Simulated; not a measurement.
## Ligand exchange: C3H9Ga + C2H7MgN → C2H8GaN + C3H8Mg

Species: C3H9Ga `C[CH2][GaH][CH3]`, singlet; C2H7MgN `C[CH2][Mg][NH2]`, singlet; C2H8GaN `C[CH2][GaH][NH2]`, singlet; C3H8Mg `C[CH2][Mg][CH3]`, singlet. The partners trade CH3 for NH2: Ga–CH3 and Mg–NH2 bonds give way to Ga–NH2 and Mg–CH3.

Shapes, held fixed at every level: PBE0-D4/def2-TZVP. Flexible molecules stand in one conformer, not always the lowest. Programs: an electronic-structure code. Electronic energies: no zero-point or thermal term.

```csv
level,kind,ΔE (kJ/mol),less CCSD(T)/def2-TZVPP
HF/def2-SVP,Hartree–Fock,+14.1,+7.1
HF/def2-TZVPP,Hartree–Fock,+10.7,+3.7
PBE0-D4/def2-TZVPP,global hybrid,+7.1,+0.1
r2SCAN0-D4/def2-TZVPP,global hybrid,+8.4,+1.4
MP2/def2-SVP,perturbation theory,+7.8,+0.8
MP2/def2-TZVPP,perturbation theory,+9.5,+2.5
CCSD/def2-TZVPP,coupled cluster or CI,+8.7,+1.7
CCSD(T)/def2-TZVPP,coupled cluster or CI,+7.0,0.0
```

The highest level, CCSD(T)/def2-TZVPP, gives ΔE = +7.0 kJ/mol; the levels span +7.0 to +14.1. The column of differences is taken from that level and isn't an error. No measured value is set beside it here. Relativity is left out for Ga. Outer-core shells of Ga, Mg are correlated, in sets that cover them unevenly.

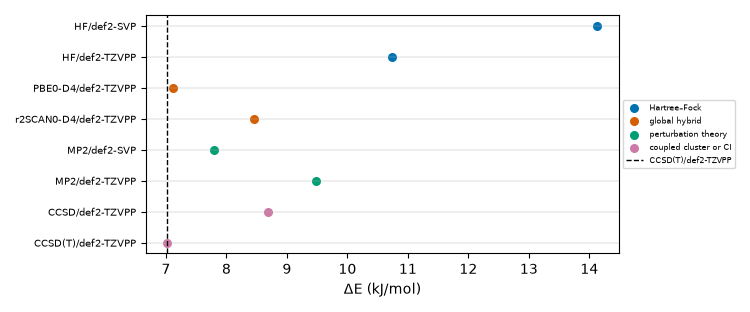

The values of the table, level by level.

Cost: 19 timed runs behind this (inputs of 11 to 13 atoms) needed 1.9 s to 3.2 min of wall time each (median 6 s), on 4 threads of Arm Neoverse V1 or Arm Neoverse V2 (where recorded). Among them: PBE0-D4/def2-TZVPP single point (4 runs), 1.9 to 3.2 s each; PBE0-D4/def2-TZVP vibrational analysis (3 runs), 91 s to 2.8 min each. This isn't a like-for-like benchmark. Some hosts were shared, so the times are rough. The program was a development build.
